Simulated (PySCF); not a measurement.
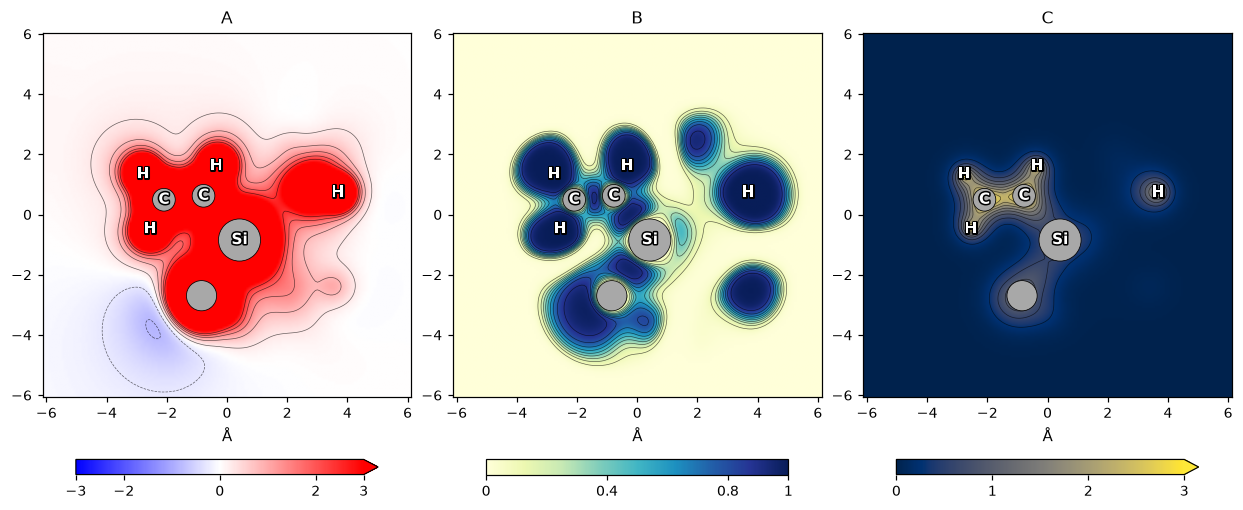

C4H15PSi3: 3 fields on the plane of atoms Si3, C2 and H11, with unlabelled colour scales. Grey discs cover the atomic cores.

Geometry: GFN2-xTB.

All numbers below come from PBE0/pcSseg-1, SCF density, gas phase, non-relativistic (PySCF).

> The panels show electron density, electron localisation function and electrostatic potential in some order. Assign them.

Panel A: electrostatic potential (strongly positive close to the atoms, with negative regions outside electron-rich atoms). Panel B: electron localisation function. Panel C: electron density. From the grid: C–C (1.32 Å): ρ is about 2.3 e/Å³ halfway; the ELF peaks at about 0.95 between the atoms; a multiple bond. C–Si (1.89 Å): ρ is about 0.93 e/Å³ halfway; the ELF peaks at about 0.95 between the atoms; a covalent bond.

Time and hardware: the PBE0/pcSseg-1 NMR shielding run behind this (23 atoms in its input) took 3.8 min on one thread of Intel Xeon at 2.5 GHz, with a peak memory of 1.1 GiB. The host was shared, so the time is rough.
